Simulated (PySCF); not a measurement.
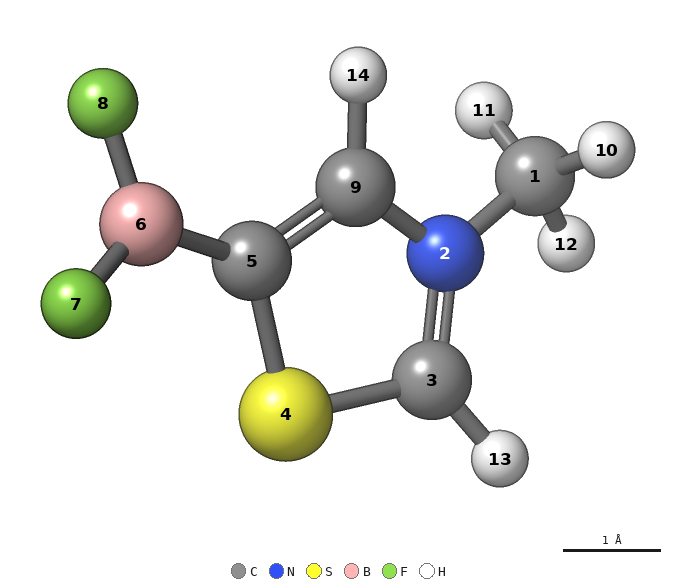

Orthographic view with a scale bar. State: charge +1, singlet. Geometry: a frame of a GFN2-xTB molecular-dynamics simulation, not a minimum.

Write Cartesian coordinates in Å in the frame of the picture: x to the right, y up, z towards the viewer, origin at the mean of the atomic positions.

```xyz
14
C4H5BF2NS
C    1.74   0.65  -1.21
N    0.81  -0.15  -0.55
C    0.67  -1.47  -0.47
S   -0.85  -1.83   0.19
C   -1.20  -0.23   0.61
B   -2.35   0.15   1.67
F   -3.03  -0.68   2.50
F   -2.75   1.41   1.71
C   -0.12   0.54   0.19
H    2.49   0.92  -0.47
H    1.21   1.33  -1.84
H    2.07  -0.05  -1.91
H    1.38  -2.29  -0.74
H   -0.09   1.70   0.31
```

The PBE0/pcSseg-1 NMR shielding run behind this (14 atoms in its input) took 71 s of wall time on one thread (processor not recorded).
